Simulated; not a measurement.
# GaH2N···CH4: what the fields show

```xyz
9

Ga   -1.0347   -0.7431    0.8760
H     1.5070    0.2517    1.3569
C     1.9802    0.1420    0.3651
H     1.9608   -0.9146    0.0646
H     1.4394    0.7511   -0.3706
H     3.0234    0.4817    0.4271
N    -1.3275   -0.1063   -0.8584
H    -2.2607   -0.0594   -1.2672
H    -0.6502    0.1969   -1.5562
```

Level of theory: RKS r2SCAN-D4/def2-SVP.

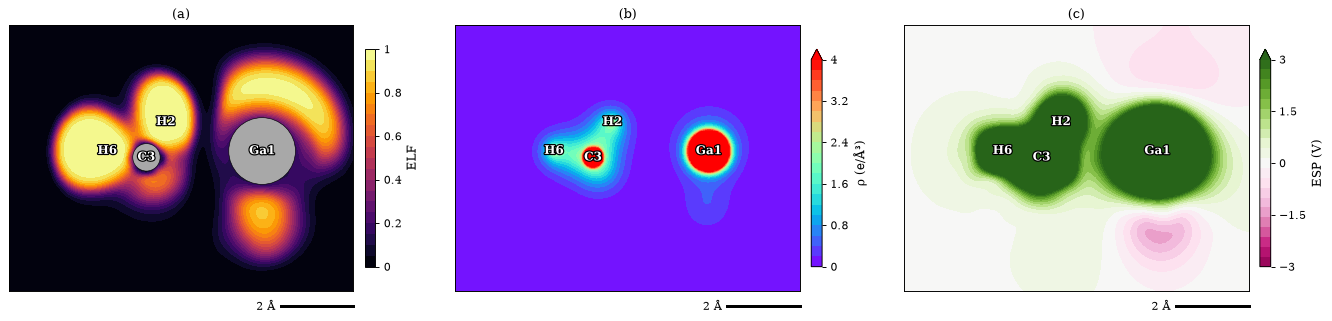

Figure 1. (a) ELF; (b) total electron density; (c) electrostatic potential on the plane of atoms H2, C3 and H6. Grey discs cover the atomic cores in the ELF map.

Q: Interpret the plot.

A: The section cuts through Ga, H and C sites.
C3···Ga1 (3.18 Å): the density falls to about 0.06 e/Å³ on the way; the ELF dips to about 0.05 between them.
C–H (1.10 Å): ρ at the midpoint is about 1.9 e/Å³; the ELF climbs to about 1 towards the hydrogen, as it does in any bond to H; a covalent bond by its length.
Outside the dense part of the complex the potential is most negative (−1.4 V) near N7, which lies off the plane.

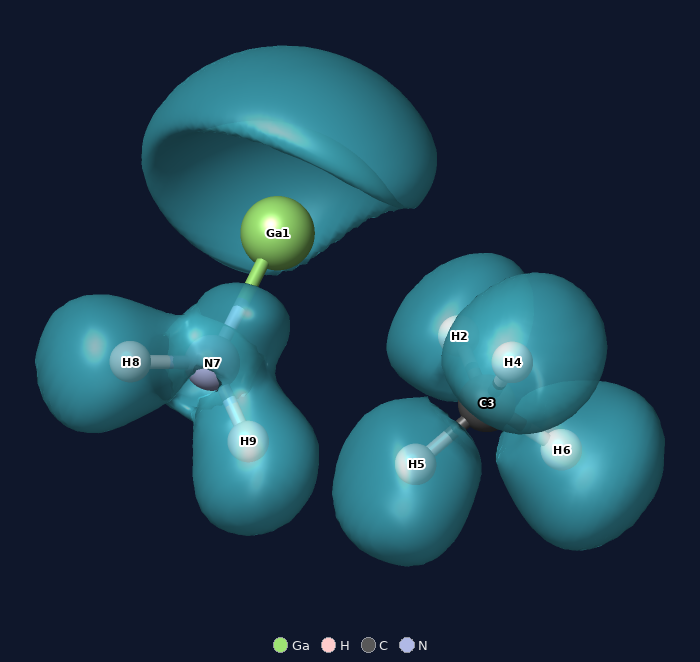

Figure 2. Isosurface of the ELF at 0.75 (cyan), seen at a tilt. Only the valence region is drawn (cores and ρ < 0.01 e/Å³ removed).

Q: What do the ELF domains correspond to?

A: The ELF exceeds this value in four regions around hydrogen nuclei, one lobe on Ga, pointing away from the bonds (lone pairs) and one joined region spread over several atoms (H, N), in which their bonds and any lone pairs are merged. Profiles from the grid: Ga–N (1.87 Å): the ELF peaks at about 0.90 in the valence shell of N, 0.6 Å from its nucleus, and is about 0.30 at the midpoint.

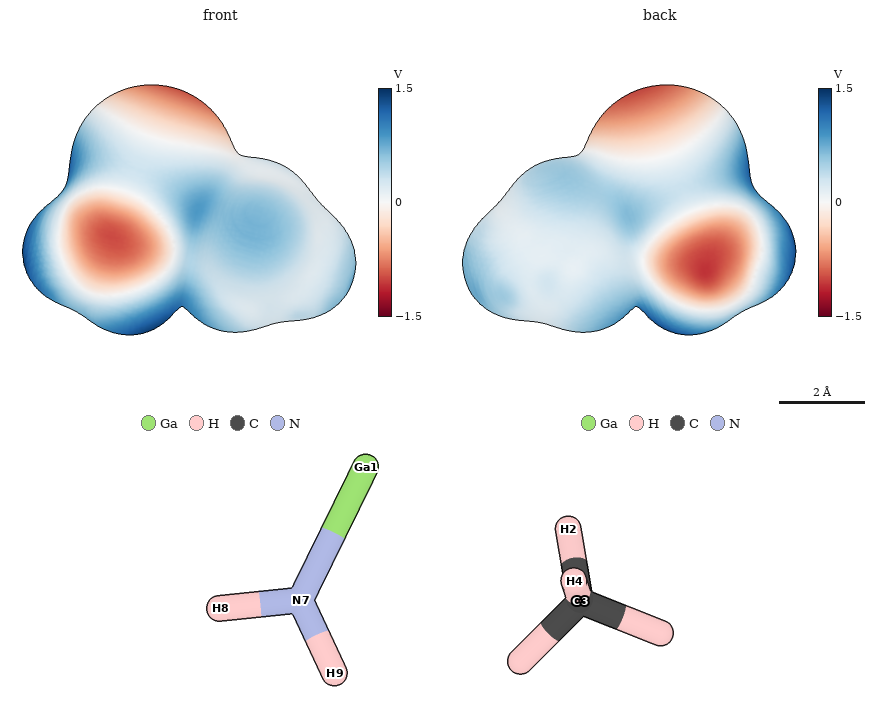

Figure 3. The molecular electrostatic potential painted on the density surface at 0.002 e/bohr³, seen from the front and from behind; the colour scale runs from red (negative) to blue (positive). The bare structure is drawn below in the same view.

Q: Which sites attract a positive test charge, and which a negative one?

A: A positive charge is drawn to the negative regions and a negative charge to the positive ones. The most negative region (about −1.0 V) lies over N7, the most positive (about +1.4 V) over H8 and H9. N7 is a likely acceptor of a hydrogen bond.

Cost: the r2SCAN-D4/def2-SVP relaxation behind this (9 atoms in its input) took 48 s of wall time on 2 threads of Arm Neoverse V2, with a peak memory of 0.14 GiB. Command: `dft run input.yaml --threads 2 --pin off --max-ram 3072MiB --backend cpu --events-out ev --progress --plain --runs-dir out`. The host was shared, so the time is rough. The program was a development build.
